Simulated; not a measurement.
Single-point calculation of CuO

System: CuO (R-3m, 4 atoms in the cell).
Method: DFT PBE, scalar-relativistic, plane waves, PAW.

The structure was built on a prototype by a generator; it need not be a known phase. The run did not end well. It belongs to a series of runs on one base structure; here: volume fm: 0.96 V/V0.

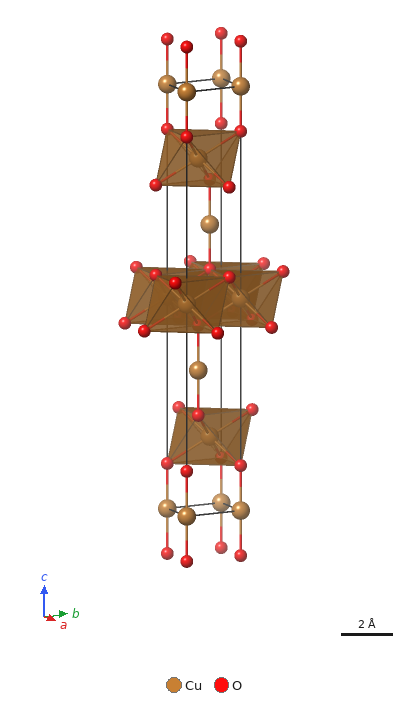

**Figure 1.** The input geometry (polyhedral view of the cell 3 times as large as that of the calculation, set on its symmetry axes, seen slightly off an axis; polyhedra are completed across the faces of the cell). An atom can appear more than once, as a periodic image.

## Input
```yaml
crystal:
  lattice:
    - [1.4931454426, 0.8620679232, 5.5910797982]
    - [-1.4931454426, 0.8620679232, 5.5910797982]
    - [0.0, -1.7241358464, 5.5910797982]
  atoms:
    - { symbol: Cu, position: [0.0, 0.0, 0.0] }
    - { symbol: Cu, position: [0.5, 0.5, 0.5], spin: 1.0 }
    - { symbol: O, position: [0.1061648437, 0.1061648437, 0.1061648437] }
    - { symbol: O, position: [0.8938351563, 0.8938351563, 0.8938351563] }
basis:
  ecutwfc: 420
kpoints:
  mp_grid: { grid: [18, 18, 18] }
hamiltonian:
  xc: pbe
scf:
  occupations: { method: gaussian, width: 0.1 }
  lower_state_search: "off"
output:
  forces: true
  stress: true
  eigenvalues: true
  populations: true
magnetization:
  spin_polarized: true
```

Hardware: 1 thread of Arm Neoverse V1, 24 GiB of memory available, shared host.

Launch command:
```bash
dft run input.yaml --threads 1 --pin off --max-ram 2560MiB --backend cpu --events-out ev --progress --plain --runs-dir out
```

## Output
```
basis.fft_grid_basis auto: the FFT boxes are laid along the combinations [[1, 0, -1], [0, 1, -1], [0, 0, 1]] of the cell's own vectors, 2.986, 2.986 and 5.851 Å long. The dense box has 20×20×40 points. Along the cell's own vectors, as sized, it would have 40×40×40, 4.00 times as many. Of the 12 symmetry operations that the crystal satisfies within crystal.symmetry.tolerance (time reversal apart; of a slab, those that keep its plane) the dense box along the cell's own vectors carries 12, and the one as laid loses 8 of those. basis.fft_grid_basis: typed keeps the cell's own vectors: state it where this run's energies or levels are differenced outside the engine with another run's, or held beside a run that keeps those vectors.
Engine: dft, aarch64-unknown-linux-gnu
Pseudopotentials: kind: paw
Pseudopotential: Cu, paw, valence charge 19, recommended cutoff 420 eV (normal), Cu.paw
Pseudopotential: O, paw, valence charge 6, recommended cutoff 420 eV (normal), O.paw
Functional definition: PBE
  parameter kappa = 0.804
  parameter beta = 0.06672455060314922
  exchange = pbe_x(kappa = kappa, mu = beta*pi^2/3)
  correlation = pbe_c(beta = beta)
Crystal: 4 atoms, lattice volume = 43.181 Å³
Basis set: ecut = 420 eV, 811 PW (Γ), FFT grids on a1−a3, a2−a3, a3, exchange–correlation on 40×40×80 points (8 copies of the dense FFT grid, shifted against one another)
Bands: 31, of which v1, the nominal top of the filled ones, is band 25 counted from 1 (24 counted from 0)
Symmetry: 12 space group operations
Space group: R-3m (ITA 166), of the structure as read, at distance tolerance 3.5e-5 Å
Magnetic group: BNS 166.97 (UNI 1327), of the structure as read, at distance tolerance 3.5e-5 Å
k-points: 580 of 5832
Non-local potential: Cu, projectors of the file, l = 0: 3, l = 1: 2, l = 2: 3, l = 3: 1
Non-local potential: O, projectors of the file, l = 0: 2, l = 1: 2, l = 2: 1
PAW form: soft (Blöchl's): semilocal exchange-correlation on the pseudo side does not see the compensation charge
PAW one-centre angular grid: Cu, 590 points (default); XC on 64 Gauss nodes
PAW one-centre angular grid: O, 110 points (default); XC on 64 Gauss nodes
Initial density: superposition of atomic densities (chi_scale 0.1, normalization cell, long waves kept (reshape's long-wave potential 0.37 eV rms))
Starting moments: Σ|m| = 1 μB on 1 of 4 sites
Initial wavefunctions: pseudopotential atomic-orbital guess
Functional: x = pbe(κ = 0.804, μ = 0.2195149727645171), c = pbe(β = 0.06672455060314922)
SCF iter   1: F=—  HF=-14382.388124 eV  |F-HF|=—  |Δ(HF+E_count)|=         —  Δρ=6.76e-2 (↑6.76e-2 ↓5.67e-2)  dr2=6.96e0  dr2_m=1.02e-1  M=1.081 μB ∫|m|=1.084 μB  β_m=0.30  ethr=3.10e-3  ⟨swp⟩=5.1  Hψ=124094  notcnv=0
preconditioner: auto → Kerker (q_TF=auto, 2.796 Å⁻¹)  [metal: Δε(μ)=0.000 eV  Ē_g=12.356 eV  σ=0.100 eV  W_gap=0.00  n_scr=16 (ndim 8)  ℏωp=32.9 eV  f_vac=0.007  D(μ)=3.15/eV (n_scr^D=36)]
spin=Collinear: Kerker preconditioning applied to the charge; magnetization (m = ρ↑ − ρ↓) channel mixes plain (no charge-response kernel on spin).
SCF iter   2: F=—  HF=-14382.144329 eV  |F-HF|=—  |Δ(HF+E_count)|=   2.44e-1  Δρ=4.52e-2 (↑3.18e-2 ↓4.52e-2)  dr2=8.78e-1  dr2_m=3.38e-1  M=0.906 μB ∫|m|=0.912 μB  β_m=0.30  ethr=3.10e-3  ⟨swp⟩=2.2  Hψ=66350  notcnv=0  defer=1405
SCF iter   3: F=—  HF=-14382.139534 eV  |F-HF|=—  |Δ(HF+E_count)|=   4.79e-3  Δρ=2.83e-2 (↑2.83e-2 ↓2.40e-2)  dr2=1.65e0  dr2_m=4.56e-2  M=1.125 μB ∫|m|=1.132 μB  β_m=0.30  ethr=1.76e-3  ⟨swp⟩=2.1  Hψ=59966  notcnv=0  defer=1390
SCF iter   4: F=—  HF=-14382.044851 eV  |F-HF|=—  |Δ(HF+E_count)|=   9.47e-2  Δρ=4.14e-2 (↑1.98e-2 ↓4.14e-2)  dr2=7.14e-1  dr2_m=1.51e-1  M=0.983 μB ∫|m|=0.996 μB  β_m=0.30  ethr=1.76e-3  ⟨swp⟩=2.7  Hψ=53563  notcnv=0  defer=1393
SCF iter   5: F=—  HF=-14382.213219 eV  |F-HF|=—  |Δ(HF+E_count)|=   1.68e-1  Δρ=2.92e-2 (↑2.81e-2 ↓2.92e-2)  dr2=1.28e0  dr2_m=2.00e-2  M=1.132 μB ∫|m|=1.145 μB  β_m=0.30  ethr=1.43e-3  ⟨swp⟩=2.1  Hψ=66007  notcnv=0  defer=1340
SCF iter   6: F=—  HF=-14382.074416 eV  |F-HF|=—  |Δ(HF+E_count)|=   1.39e-1  Δρ=1.43e-2 (↑1.43e-2 ↓1.13e-2)  dr2=2.42e-1  dr2_m=2.14e-2  M=1.158 μB ∫|m|=1.174 μB  β_m=0.30  ethr=1.43e-3  ⟨swp⟩=2.0  Hψ=43435  notcnv=0  defer=1380
SCF iter   7: F=—  HF=-14382.056314 eV  |F-HF|=—  |Δ(HF+E_count)|=   1.81e-2  Δρ=1.98e-2 (↑5.27e-3 ↓1.98e-2)  dr2=1.20e-1  dr2_m=5.23e-2  M=1.083 μB ∫|m|=1.104 μB  β_m=0.30  ethr=4.84e-4  ⟨swp⟩=2.1  Hψ=47297  notcnv=0  defer=1410
SCF iter   8: F=—  HF=-14382.056266 eV  |F-HF|=—  |Δ(HF+E_count)|=   4.79e-5  Δρ=9.20e-3 (↑9.20e-3 ↓6.15e-3)  dr2=5.00e-2  dr2_m=1.09e-2  M=1.156 μB ∫|m|=1.177 μB  β_m=1.00  ethr=2.40e-4  ⟨swp⟩=1.9  Hψ=41150  notcnv=0  defer=1384
SCF iter   9: F=—  HF=-14382.053772 eV  |F-HF|=—  |Δ(HF+E_count)|=   2.49e-3  Δρ=4.68e-3 (↑4.68e-3 ↓4.48e-3)  dr2=1.91e-2  dr2_m=2.03e-3  M=1.206 μB ∫|m|=1.234 μB  β_m=1.00  ethr=1.00e-4  ⟨swp⟩=1.6  Hψ=41115  notcnv=0  defer=1382
SCF iter  10: F=—  HF=-14382.057959 eV  |F-HF|=—  |Δ(HF+E_count)|=   4.19e-3  Δρ=1.79e-3 (↑1.06e-3 ↓1.79e-3)  dr2=7.49e-4  dr2_m=5.61e-4  M=1.231 μB ∫|m|=1.261 μB  β_m=1.00  ethr=3.81e-5  ⟨swp⟩=2.0  Hψ=52111  notcnv=0  defer=1382
SCF iter  11: F=—  HF=-14382.058957 eV  |F-HF|=—  |Δ(HF+E_count)|=   9.98e-4  Δρ=1.88e-3 (↑9.52e-4 ↓1.88e-3)  dr2=1.67e-3  dr2_m=4.33e-4  M=1.253 μB ∫|m|=1.284 μB  β_m=1.00  ethr=1.50e-6  ⟨swp⟩=2.0  Hψ=49264  notcnv=0  defer=1382
SCF iter  12: F=—  HF=-14382.059603 eV  |F-HF|=—  |Δ(HF+E_count)|=   6.45e-4  Δρ=5.88e-4 (↑5.29e-4 ↓5.88e-4)  dr2=4.41e-5  dr2_m=1.13e-4  M=1.264 μB ∫|m|=1.297 μB  β_m=1.00  ethr=1.50e-6  ⟨swp⟩=2.2  Hψ=52905  notcnv=0  defer=1382
SCF iter  13: F=—  HF=-14382.060203 eV  |F-HF|=—  |Δ(HF+E_count)|=   6.00e-4  Δρ=4.94e-4 (↑4.68e-4 ↓4.94e-4)  dr2=1.20e-5  dr2_m=8.79e-5  M=1.275 μB ∫|m|=1.308 μB  β_m=1.00  ethr=8.82e-8  ⟨swp⟩=2.0  Hψ=60599  notcnv=0  defer=1382
SCF iter  14: F=—  HF=-14382.060603 eV  |F-HF|=—  |Δ(HF+E_count)|=   4.00e-4  Δρ=5.00e-4 (↑5.00e-4 ↓4.86e-4)  dr2=3.71e-6  dr2_m=9.41e-5  M=1.286 μB ∫|m|=1.320 μB  β_m=1.00  ethr=2.40e-8  ⟨swp⟩=2.0  Hψ=62607  notcnv=0  defer=1382
SCF iter  15: F=—  HF=-14382.060886 eV  |F-HF|=—  |Δ(HF+E_count)|=   2.83e-4  Δρ=4.96e-4 (↑4.53e-4 ↓4.96e-4)  dr2=1.19e-5  dr2_m=8.55e-5  M=1.296 μB ∫|m|=1.330 μB  β_m=1.00  ethr=7.41e-9  ⟨swp⟩=2.0  Hψ=63449  notcnv=0  defer=1382
SCF iter  16: F=—  HF=-14382.061090 eV  |F-HF|=—  |Δ(HF+E_count)|=   2.03e-4  Δρ=4.26e-4 (↑3.91e-4 ↓4.26e-4)  dr2=1.00e-5  dr2_m=6.28e-5  M=1.304 μB ∫|m|=1.340 μB  β_m=0.30  ethr=7.41e-9  ⟨swp⟩=2.0  Hψ=62685  notcnv=0  defer=1382
Mixer restart at iter 16: flushing history
spin-set hold released at iteration 16 (site moments' squared step at or under half its running peak, from the soft ceiling on): the magnetisation degrees of freedom join the quasi-Newton model from the next iteration; the mixer history was flushed
SCF iter  17: F=—  HF=-14382.061313 eV  |F-HF|=—  |Δ(HF+E_count)|=   2.23e-4  Δρ=5.64e-4 (↑5.48e-4 ↓5.64e-4)  dr2=5.08e-6  dr2_m=1.21e-4  M=1.310 μB ∫|m|=1.346 μB  β_m=0.46  ethr=7.41e-9  ⟨swp⟩=2.0  Hψ=63777  notcnv=0  defer=1382
SCF iter  18: F=—  HF=-14382.061682 eV  |F-HF|=—  |Δ(HF+E_count)|=   3.69e-4  Δρ=1.25e-3 (↑7.77e-4 ↓1.25e-3)  dr2=4.26e-4  dr2_m=3.18e-4  M=1.332 μB ∫|m|=1.369 μB  β_m=0.82  ethr=7.41e-9  ⟨swp⟩=2.4  Hψ=68455  notcnv=0  defer=1382
SCF iter  19: F=—  HF=-14382.061771 eV  |F-HF|=—  |Δ(HF+E_count)|=   8.97e-5  Δρ=4.89e-4 (↑4.89e-4 ↓4.23e-4)  dr2=2.01e-5  dr2_m=7.32e-5  M=1.349 μB ∫|m|=1.387 μB  β_m=0.91  ethr=7.41e-9  ⟨swp⟩=3.0  Hψ=78282  notcnv=0  defer=1382
SCF iter  20: F=—  HF=-14382.061804 eV  |F-HF|=—  |Δ(HF+E_count)|=   3.22e-5  Δρ=2.92e-4 (↑1.42e-4 ↓2.92e-4)  dr2=2.75e-5  dr2_m=1.37e-5  M=1.361 μB ∫|m|=1.400 μB  β_m=0.82  ethr=7.41e-9  ⟨swp⟩=2.0  Hψ=64481  notcnv=0  defer=1382
SCF iter  21: F=—  HF=-14382.061806 eV  |F-HF|=—  |Δ(HF+E_count)|=   2.04e-6  Δρ=1.85e-4 (↑7.81e-5 ↓1.85e-4)  dr2=1.77e-5  dr2_m=1.31e-6  M=1.363 μB ∫|m|=1.402 μB  β_m=0.63  ethr=7.41e-9  ⟨swp⟩=2.0  Hψ=64010  notcnv=0  defer=1382
SCF iter  22: F=—  HF=-14382.061802 eV  |F-HF|=—  |Δ(HF+E_count)|=   3.57e-6  Δρ=7.78e-5 (↑2.81e-5 ↓7.78e-5)  dr2=2.85e-6  dr2_m=3.62e-7  M=1.363 μB ∫|m|=1.402 μB  β_m=0.81  ethr=7.41e-9  ⟨swp⟩=2.0  Hψ=62887  notcnv=0  defer=1382
SCF iter  23: F=—  HF=-14382.061802 eV  |F-HF|=—  |Δ(HF+E_count)|=   2.04e-7  Δρ=1.44e-5 (↑1.44e-5 ↓1.41e-5)  dr2=1.74e-7  dr2_m=8.78e-9  M=1.363 μB ∫|m|=1.403 μB  β_m=0.70  ethr=5.70e-9  ⟨swp⟩=1.0  Hψ=34671  notcnv=0  defer=1382
SCF iter  24: F=—  HF=-14382.061802 eV  |F-HF|=—  |Δ(HF+E_count)|=   2.92e-8  Δρ=1.89e-5 (↑6.44e-6 ↓1.89e-5)  dr2=2.43e-7  dr2_m=2.43e-8  M=1.364 μB ∫|m|=1.403 μB  β_m=0.70  ethr=2.00e-10  ⟨swp⟩=9.1  Hψ=141396  notcnv=0
SCF iter  25: F=—  HF=-14382.061802 eV  |F-HF|=—  |Δ(HF+E_count)|=   3.63e-9  Δρ=1.63e-5 (↑5.67e-6 ↓1.63e-5)  dr2=1.99e-7  dr2_m=1.65e-8  M=1.364 μB ∫|m|=1.403 μB  β_m=0.63  ethr=3.48e-10  ⟨swp⟩=1.0  Hψ=34603  notcnv=0
```

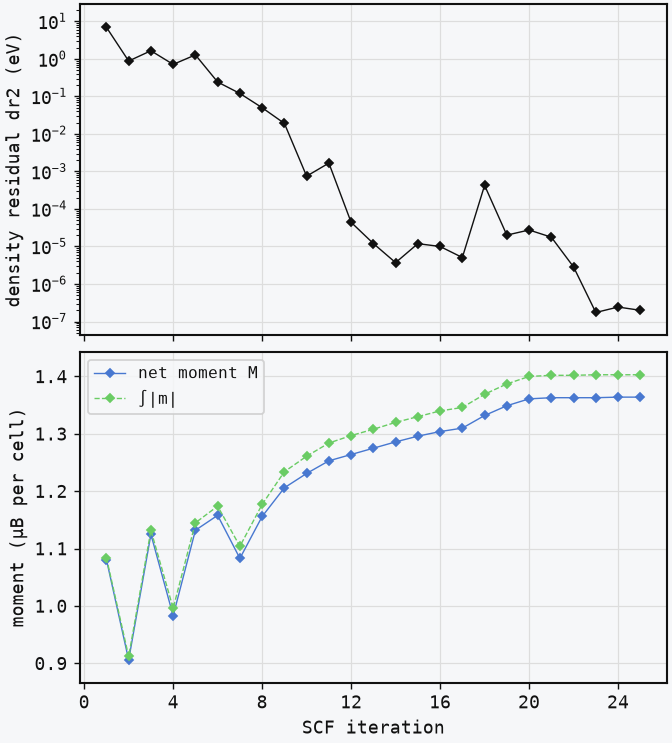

**Figure 2.** Convergence of the self-consistent field: density residual dr2 and magnetic moment against the SCF iteration. The run ended after 25 iterations. The net moment goes from 1.1 to 1.4 μB per cell.

## What the run reported

| quantity | value |
| --- | --- |
| outcome | stopped at the time limit |
| space group (tolerance 0.01 Å) | R-3m (166) |
| wall time | 3.4 min |
| peak memory | 1.1 GiB |

## Diagnosis

The run was cut off by its time limit, so the output is incomplete.
